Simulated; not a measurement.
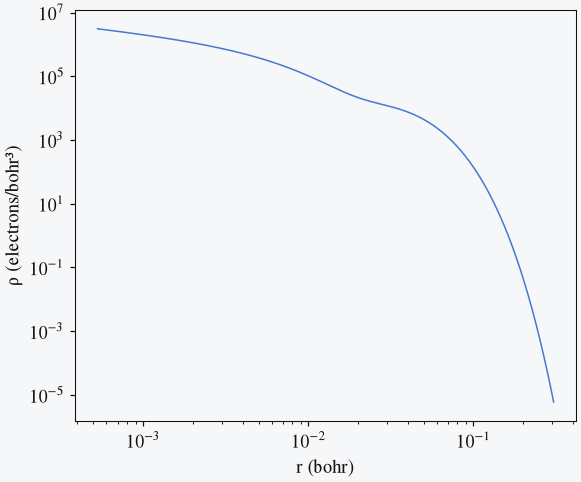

The americium ion Am⁸⁵⁺; electrons: [Ne]. Level of theory: scalar-relativistic Kohn-Sham, r2SCAN, spin-polarised, spherical densities, finite nucleus. Computed with the in-house radial solver.

The plot shows the electron density ρ(r) on a logarithmic scale.

Read the plot.

The density falls from 3.1×10⁶ electrons/bohr³ at the inner end (r = 0.00053 bohr) to 0.001 at r = 0.246 bohr, a common measure of the size of an atom or ion. The steps in the slope mark the shells; the radial density has its minima at 0.018 bohr.

Time and hardware: the run behind this took 0.08 s of wall time on one thread (processor not recorded).
